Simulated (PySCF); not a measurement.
# C$_{4}$H$_{13}$GeP (SMILES C[C](C)(C)[GeH2][PH2]): what the fields show

```xyz
19

C    -1.0487    0.9722   -0.9443
C    -0.5617   -0.0697    0.0544
C    -0.4183   -1.4193   -0.6383
C    -1.5452   -0.1841    1.2117
Ge    1.2445    0.5146    0.7435
P     2.7585    0.7415   -0.9849
H    -0.3370    1.0764   -1.7641
H    -1.1572    1.9425   -0.4607
H    -2.0143    0.6878   -1.3625
H    -0.0354   -2.1683    0.0549
H     0.2697   -1.3445   -1.4812
H    -1.3809   -1.7643   -1.0159
H    -2.5252   -0.4956    0.8492
H    -1.6547    0.7743    1.7171
H    -1.1993   -0.9172    1.9392
H     1.7101   -0.4218    1.8516
H     1.1080    1.8526    1.4471
H     3.8384    0.8610   -0.1219
H     2.9390   -0.6291   -1.1024
```

Geometry: GFN2-xTB.

Method: PBE0/def2-SVPD, SCF density, gas phase in PySCF 2.14.0.

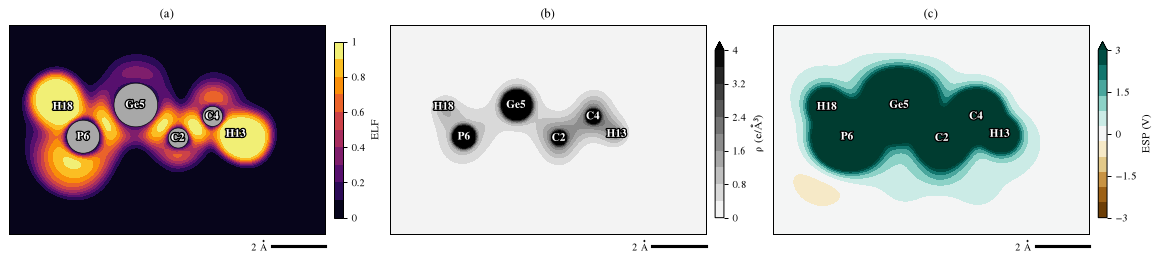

Figure 1. (a) electron localisation function; (b) electron density; (c) molecular electrostatic potential on the plane of atoms C2, C4 and H13. Grey discs cover the atomic cores in the ELF map.

### Describe what can be read from this map.

Atoms in the plane: C, Ge, P and H. C–C (1.52 Å): ρ is about 1.6 e/Å³ halfway; the ELF peaks at about 0.95 between the atoms, as expected for a covalent bond. C–Ge (2.02 Å): ρ is about 0.82 e/Å³ halfway; the ELF peaks at about 0.95 in the valence shell of C, 0.8 Å from its nucleus, and is about 0.75 at the midpoint. Ge–P (2.31 Å): ρ at the midpoint is about 0.67 e/Å³; the ELF peaks at about 0.90 between the atoms: localised, covalent bonding. C–H (1.09 Å): ρ is about 1.9 e/Å³ halfway; the ELF climbs to about 1 towards the hydrogen, as it does in any bond to H (a covalent bond by its length). P–H (1.39 Å): the density is about 1.1 e/Å³ at the midpoint; the ELF climbs to about 1 towards the hydrogen. The ELF also peaks beside P6, away from the bonds: lone-pair regions. In this plane, outside the dense part of the molecule, the potential is most negative (−0.4 V) near P6.

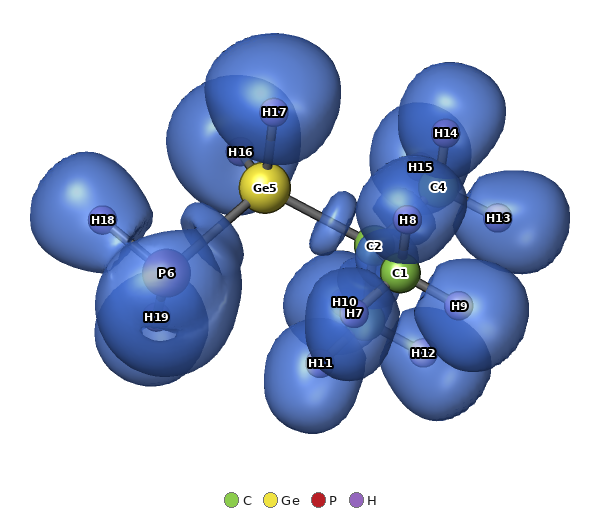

Figure 2. Isosurface of the ELF at 0.75 (blue), seen across its widest extent. Core shells and regions of very low density are left out.

### Where are the electrons localised?

The ELF exceeds this value in three regions between bonded C–C atoms (shared pairs), eleven regions around hydrogen nuclei, one lobe of the valence shell of C pointing towards Ge (polar bonds) and one joined region spread over several atoms (H, P), in which their bonds and any lone pairs are merged.

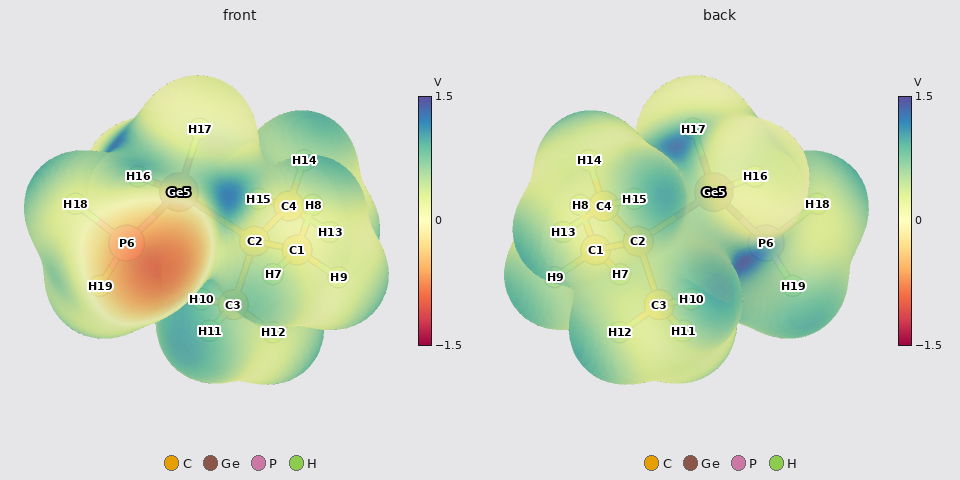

Figure 3. The molecular electrostatic potential painted on the density surface at 0.004 e/bohr³, seen from the front and from behind; the colour scale runs from red (negative) to blue (positive).

### Describe the electrostatic potential map.

The most negative region (about −0.8 V) lies over P6, the most positive (about +1.3 V) over Ge5.

### What dipole moment does the calculation give?

Its dipole moment is 0.90 D.

Run time: the TDDFT PBE0/def2-SVPD run behind this (19 atoms in its input) took 97 s (wall time) on one thread of Arm Neoverse N1, with a peak memory of 1.1 GiB. The host was shared, so the time is rough.
